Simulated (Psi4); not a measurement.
## Energy and gradient calculation of CH$_{5}$B (charge +1)

CH$_{5}$B, charge +1, multiplicity 2, computed with revPBE/def2-TZVP, UKS (Psi4 1.11).

The geometry is that of the parent species in another charge or spin state. The geometry comes from this level: GFN2-xTB.

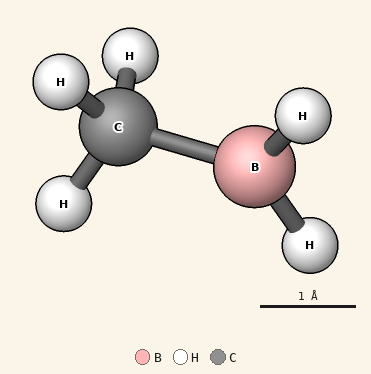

The structure as given in the input (ball-and-stick view, seen at a tilt). Bond lengths as drawn: B–C 1.56 Å, B–H 1.17 Å and C–H 1.09 Å.

Input file (job.py):
```python
import psi4

psi4.set_memory('1600 MB')
psi4.set_num_threads(1)
psi4.set_output_file('psi4.out', False)

geom = psi4.geometry("""
1 2
B
H 1 1.170104
H 1 1.170017 2 119.35786
C 1 1.564883 3 120.56625 2 -177.75211
H 4 1.092553 1 107.02663 3 93.3798
H 4 1.087447 5 106.36746 1 122.80718
H 4 1.088161 6 108.63147 5 -113.50737
symmetry c1
""")

psi4.set_options({
    'basis': 'def2-TZVP',
    'reference': 'uks',
    'puream': True,
    'e_convergence': 1e-09,
    'd_convergence': 1e-08,
    'scf_type': 'pk',
    'dft_radial_points': 99,
    'dft_spherical_points': 590,
    'maxiter': 200,
})

result = psi4.gradient("REVPBE")
print('gradient / Eh bohr^-1')
print(result.np.round(6))
```

Hardware: 1 thread of AMD EPYC (Zen 3), 64 GiB of memory available, shared host.

Launch command:
```bash
python job.py
```

What the program printed:
```
Psi4 1.11 release

gradient() will perform analytic gradient computation.

   => Loading Basis Set <=

    Name: DEF2-TZVP
    Role: ORBITAL
    Keyword: BASIS

         ---------------------------------------------------------
                                   SCF
                              UKS Reference
                        1 Threads,   1525 MiB Core
         ---------------------------------------------------------

  ==> Geometry <==

    Molecular point group: c1
    Full point group: C1

    Geometry (in Angstrom), charge = 1, multiplicity = 2:

       Center              X                  Y                   Z               Mass
    ------------   -----------------  -----------------  -----------------  -----------------
         B           -0.034790408208     0.726353460718     0.419082564957    11.009305360000
         H           -0.034790408208     0.726353460718     1.589186564957     1.007825032230
         H           -0.034790408208     1.746110590144    -0.154533314593     1.007825032230
         C            0.018059845326    -0.627329075304    -0.364249577917    12.000000000000
         H            1.069681402789    -0.914892139888    -0.435465036746     1.007825032230
         H           -0.354444775365    -0.572661836992    -1.384442098194     1.007825032230
         H           -0.480646927190    -1.449969116671     0.144326158142     1.007825032230

  Running in c1 symmetry.

  Rotational constants: A =      3.27928  B =      0.71524  C =      0.65622 [cm^-1]
  Rotational constants: A =  98310.27478  B =  21442.32415  C =  19672.97310 [MHz]
  Nuclear repulsion =   31.931008171510548

  Charge       = 1
  Multiplicity = 2
  Electrons    = 15
  Nalpha       = 8
  Nbeta        = 7

  ==> Algorithm <==

  SCF Algorithm Type is PK.
  DIIS enabled.
  MOM disabled.
  Fractional occupation disabled.
  Guess Type is SAD.
  Energy threshold   = 1.00e-09
  Density threshold  = 1.00e-08
  Integral threshold = 1.00e-12

  ==> Primary Basis <==

  Basis Set: DEF2-TZVP
    Blend: DEF2-TZVP
    Number of shells: 42
    Number of basis functions: 92
    Number of Cartesian functions: 102
    Spherical Harmonics?: true
    Max angular momentum: 3

  ==> DFT Potential <==

   => LibXC <=

    Version 7.1.2

   => Composite Functional: REVPBE <=

    revPBE GGA Exchange-Correlation Functional

    Deriv               =              1
    GGA                 =           TRUE
    Meta                =          FALSE

    Exchange Hybrid     =          FALSE
    MP2 Hybrid          =          FALSE

   => Exchange Functionals <=

    1.0000   XC_GGA_X_PBE_R

   => Correlation Functionals <=

    1.0000     XC_GGA_C_PBE

   => LibXC Density Thresholds  <==

    XC_GGA_C_PBE:  1.00E-12
    XC_GGA_X_PBE_R:  1.00E-15

   => Molecular Quadrature <=

    Radial Scheme          =       TREUTLER
    Pruning Scheme         =           NONE
    Nuclear Scheme         =       TREUTLER

    Blocking Scheme        =         OCTREE
    BS radius alpha        =              1
    Pruning alpha          =              1
    Radial Points          =             99
    Spherical Points       =            590
    Total Points           =         391265
    Total Blocks           =           2827
    Max Points             =            256
    Max Functions          =             92
    Weights Tolerance      =       1.00E-15

  ==> Integral Setup <==

  Using in-core PK algorithm.
   Calculation information:
      Number of atoms:                   7
      Number of AO shells:              42
      Number of primitives:             70
      Number of atomic orbitals:       102
      Number of basis functions:        92

      Integral cutoff                 1.00e-12
      Number of threads:                 1

  Performing in-core PK
  Using 18305562 doubles for integral storage.
  We computed 406031 shell quartets total.
  Whereas there are 408156 unique shell quartets.

  ==> DiskJK: Disk-Based J/K Matrices <==

    J tasked:                  Yes
    K tasked:                   No
    wK tasked:                  No
    Memory [MiB]:              546
    Schwarz Cutoff:          1E-12

  Cached 50.0% of DFT collocation blocks in 0.478 [GiB].

  Minimum eigenvalue in the overlap matrix is 8.7915870938E-04.
  Reciprocal condition number of the overlap matrix is 1.1502043677E-04.
    Using symmetric orthogonalization.

  ==> Pre-Iterations <==

  SCF Guess: Superposition of Atomic Densities via on-the-fly atomic UHF (no occupation information).

   -------------------------
    Irrep   Nso     Nmo
   -------------------------
     A         92      92
   -------------------------
    Total      92      92
   -------------------------

  ==> Iterations <==

                        Total Energy        Delta E     RMS |[F,P]|

   @UKS iter SAD:   -65.29303358595322   -6.52930e+01   0.00000e+00
   @UKS iter   1:   -65.22450438144922    6.85292e-02   8.41775e-03 DIIS/ADIIS
   @UKS iter   2:   -64.63935576262772    5.85149e-01   1.19865e-02 DIIS/ADIIS
   @UKS iter   3:   -65.48259169972118   -8.43236e-01   1.97438e-03 DIIS/ADIIS
   @UKS iter   4:   -65.45406362450481    2.85281e-02   2.92024e-03 DIIS/ADIIS
   @UKS iter   5:   -65.51669011428260   -6.26265e-02   2.50555e-04 DIIS/ADIIS
   @UKS iter   6:   -65.51693065387001   -2.40540e-04   1.48484e-04 DIIS/ADIIS
   @UKS iter   7:   -65.51702200555926   -9.13517e-05   8.39194e-05 DIIS
   @UKS iter   8:   -65.51707657015383   -5.45646e-05   2.59880e-05 DIIS
   @UKS iter   9:   -65.51708195069649   -5.38054e-06   8.01390e-06 DIIS
   @UKS iter  10:   -65.51708241682776   -4.66131e-07   2.26577e-06 DIIS
   @UKS iter  11:   -65.51708244381659   -2.69888e-08   8.47950e-07 DIIS
   @UKS iter  12:   -65.51708244767499   -3.85840e-09   4.78032e-07 DIIS
   @UKS iter  13:   -65.51708244890011   -1.22512e-09   2.49690e-07 DIIS
   @UKS iter  14:   -65.51708244930228   -4.02167e-10   9.17472e-08 DIIS
   @UKS iter  15:   -65.51708244935928   -5.69997e-11   2.88723e-08 DIIS
   @UKS iter  16:   -65.51708244936538   -6.09646e-12   7.50687e-09 DIIS
  Energy and wave function converged.

  ==> Post-Iterations <==

   Electrons on quadrature grid:
      Nalpha   =    7.9999999984 ; deviation = -1.582e-09
      Nbeta    =    6.9999999730 ; deviation = -2.699e-08
      Ntotal   =   14.9999999714 ; deviation = -2.857e-08

   @Spin Contamination Metric:   2.718422189E-03
   @S^2 Expected:                7.500000000E-01
   @S^2 Observed:                7.527184222E-01
   @S   Expected:                5.000000000E-01
   @S   Observed:                5.000000000E-01

    Orbital Energies [Eh]
    ---------------------

    Alpha Occupied:

       1A    -10.150376     2A     -6.833056     3A     -0.915946
       4A     -0.749965     5A     -0.669178     6A     -0.622783
       7A     -0.600725     8A     -0.579139

    Alpha Virtual:

       9A     -0.354462    10A     -0.178396    11A     -0.144576
      12A     -0.134033    13A     -0.130387    14A     -0.098090
      15A     -0.089865    16A     -0.061460    17A     -0.058690
      18A     -0.037207    19A     -0.034469    20A      0.016109
      21A      0.028635    22A      0.091692    23A      0.139298
      24A      0.161687    25A      0.184854    26A      0.188729
      27A      0.200855    28A      0.232748    29A      0.235945
      30A      0.311405    31A      0.383767    32A      0.419786
      33A      0.427900    34A      0.479077    35A      0.516874
      36A      0.574099    37A      0.611994    38A      0.619671
      39A      0.661274    40A      0.720468    41A      0.758387
      42A      0.891581    43A      1.119143    44A      1.144300
      45A      1.190066    46A      1.204724    47A      1.244163
      48A      1.280644    49A      1.304798    50A      1.329984
      51A      1.376403    52A      1.381979    53A      1.418720
      54A      1.467941    55A      1.552379    56A      1.589131
      57A      1.604566    58A      1.668721    59A      1.689847
      60A      1.759190    61A      1.829193    62A      1.926133
      63A      1.961356    64A      1.978872    65A      2.012331
      66A      2.057746    67A      2.092278    68A      2.126946
      69A      2.229819    70A      2.259073    71A      2.288260
      72A      2.436762    73A      2.454927    74A      2.538499
      75A      2.563968    76A      2.614883    77A      2.651424
      78A      2.807099    79A      2.882084    80A      2.916326
      81A      2.979902    82A      3.239462    83A      3.257503
      84A      3.286438    85A      3.305591    86A      3.319721
      87A      3.435459    88A      3.921451    89A      3.950461
      90A      4.019070    91A     14.198322    92A     21.749452

    Beta Occupied:

       1A    -10.148177     2A     -6.830561     3A     -0.904110
       4A     -0.720559     5A     -0.636047     6A     -0.617027
       7A     -0.571468

    Beta Virtual:

       8A     -0.557829     9A     -0.349051    10A     -0.173087
      11A     -0.130168    12A     -0.126028    13A     -0.121676
      14A     -0.088434    15A     -0.080436    16A     -0.054810
      17A     -0.042802    18A     -0.031937    19A     -0.028589
      20A      0.020615    21A      0.039162    22A      0.097765
      23A      0.154729    24A      0.167396    25A      0.192023
      26A      0.199924    27A      0.208581    28A      0.243288
      29A      0.248722    30A      0.319864    31A      0.393540
      32A      0.433400    33A      0.453305    34A      0.485787
      35A      0.535322    36A      0.577687    37A      0.623374
      38A      0.631492    39A      0.666731    40A      0.731728
      41A      0.765399    42A      0.894720    43A      1.143190
      44A      1.174864    45A      1.199890    46A      1.221929
      47A      1.251328    48A      1.304188    49A      1.328181
      50A      1.341222    51A      1.398618    52A      1.410814
      53A      1.438456    54A      1.476046    55A      1.563749
      56A      1.611389    57A      1.621133    58A      1.677193
      59A      1.701072    60A      1.772659    61A      1.850162
      62A      1.946120    63A      1.984501    64A      1.993390
      65A      2.039891    66A      2.069526    67A      2.117248
      68A      2.151297    69A      2.239865    70A      2.271273
      71A      2.310530    72A      2.465149    73A      2.485438
      74A      2.556912    75A      2.600983    76A      2.641338
      77A      2.673158    78A      2.814562    79A      2.902641
      80A      2.946288    81A      2.992801    82A      3.246273
      83A      3.272153    84A      3.290356    85A      3.316707
      86A      3.329531    87A      3.453285    88A      3.940265
      89A      3.957048    90A      4.034814    91A     14.203557
      92A     21.752743

    Final Occupation by Irrep:
              A
    DOCC [     7 ]
    SOCC [     1 ]
    NA   [     8 ]
    NB   [     7 ]

  @UKS Final Energy:   -65.51708244936538

   => Energetics <=

    Nuclear Repulsion Energy =             31.9310081715105483
    One-Electron Energy =                -145.3850003851822237
    Two-Electron Energy =                  58.9299370118660804
    DFT Exchange-Correlation Energy =     -10.9930272475597803
    Empirical Dispersion Energy =           0.0000000000000000
    VV10 Nonlocal Energy =                  0.0000000000000000
    Total Energy =                        -65.5170824493653754

  UHF NO Occupations:
  HONO-2 :    6  A 1.9997425
  HONO-1 :    7  A 1.9991187
  HONO-0 :    8  A 1.0000000
  LUNO+0 :    9  A 0.0008813
  LUNO+1 :   10  A 0.0002575
  LUNO+2 :   11  A 0.0001670
  LUNO+3 :   12  A 0.0000327

Computation Completed

Properties will be evaluated at   0.000000,   0.000000,   0.000000 [a0]

Properties computed using the SCF density matrix

 Multipole Moments:

 ------------------------------------------------------------------------------------
     Multipole            Electronic (a.u.)      Nuclear  (a.u.)        Total (a.u.)
 ------------------------------------------------------------------------------------

 L = 1.  Multiply by 2.5417464519 to convert [e a0] to [Debye]
 Dipole X            :         -0.2186321            0.1878689           -0.0307632
 Dipole Y            :          1.4688540           -1.1286695            0.3401845
 Dipole Z            :          0.8080119           -0.6255227            0.1824892
 Magnitude           :                                                    0.3872650

 ------------------------------------------------------------------------------------

	total time  =         50 seconds =       0.83 minutes

         ------------------------------------------------------------
                                   SCF GRAD
         ------------------------------------------------------------

  ==> Geometry <==

    Molecular point group: c1
    Full point group: C1

    Geometry (in Angstrom), charge = 1, multiplicity = 2:

       Center              X                  Y                   Z               Mass
    ------------   -----------------  -----------------  -----------------  -----------------
         B           -0.034790408208     0.726353460718     0.419082564957    11.009305360000
         H           -0.034790408208     0.726353460718     1.589186564957     1.007825032230
         H           -0.034790408208     1.746110590144    -0.154533314593     1.007825032230
         C            0.018059845326    -0.627329075304    -0.364249577917    12.000000000000
         H            1.069681402789    -0.914892139888    -0.435465036746     1.007825032230
         H           -0.354444775365    -0.572661836992    -1.384442098194     1.007825032230
         H           -0.480646927190    -1.449969116671     0.144326158142     1.007825032230

  Nuclear repulsion =   31.931008171510548

  ==> Basis Set <==

  Basis Set: DEF2-TZVP
    Blend: DEF2-TZVP
    Number of shells: 42
    Number of basis functions: 92
    Number of Cartesian functions: 102
    Spherical Harmonics?: true
    Max angular momentum: 3

  ==> DirectJKGrad: Integral-Direct SCF Gradients <==

    Gradient:                    1
    J tasked:                  Yes
    K tasked:                   No
    wK tasked:                  No
    Integrals threads:           1
    Schwarz Cutoff:          1E-12

  ==> DFT Potential <==

   => LibXC <=

    Version 7.1.2

   => Composite Functional: REVPBE <=

    revPBE GGA Exchange-Correlation Functional

    Deriv               =              1
    GGA                 =           TRUE
    Meta                =          FALSE

    Exchange Hybrid     =          FALSE
    MP2 Hybrid          =          FALSE

   => Exchange Functionals <=

    1.0000   XC_GGA_X_PBE_R

   => Correlation Functionals <=

    1.0000     XC_GGA_C_PBE

   => LibXC Density Thresholds  <==

    XC_GGA_C_PBE:  1.00E-12
    XC_GGA_X_PBE_R:  1.00E-15

   => Molecular Quadrature <=

    Radial Scheme          =       TREUTLER
    Pruning Scheme         =           NONE
    Nuclear Scheme         =       TREUTLER

    Blocking Scheme        =         OCTREE
    BS radius alpha        =              1
    Pruning alpha          =              1
    Radial Points          =             99
    Spherical Points       =            590
    Total Points           =         391265
    Total Blocks           =           2827
    Max Points             =            256
    Max Functions          =             92
    Weights Tolerance      =       1.00E-15

  -Total Gradient:
     Atom            X                  Y                   Z
    ------   -----------------  -----------------  -----------------
       1       -0.000283508492     0.097551811522     0.050596767300
       2        0.000025634825    -0.018921246248    -0.040241044649
       3        0.000124000383    -0.044438123921     0.005843817569
       4       -0.024318897496    -0.060455640702    -0.037792361899
       5       -0.013445889665     0.000554491997     0.002542103058
       6        0.016265093019     0.007521297764     0.023009654769
       7        0.021633633441     0.018187623307    -0.003958733773

	total time  =         10 seconds =       0.17 minutes
```

Standard output:
```
gradient / Eh bohr^-1
[[-2.8400e-04  9.7552e-02  5.0597e-02]
 [ 2.6000e-05 -1.8921e-02 -4.0241e-02]
 [ 1.2400e-04 -4.4438e-02  5.8440e-03]
 [-2.4319e-02 -6.0456e-02 -3.7792e-02]
 [-1.3446e-02  5.5400e-04  2.5420e-03]
 [ 1.6265e-02  7.5210e-03  2.3010e-02]
 [ 2.1634e-02  1.8188e-02 -3.9590e-03]]
```

Results in brief:

- outcome: converged
- total energy: −65.517082 hartree
- basis functions: 92
- largest force: 5.651 eV/Å
- ⟨S²⟩: 0.753
- wall time: 62 s
- peak memory: 0.85 GiB
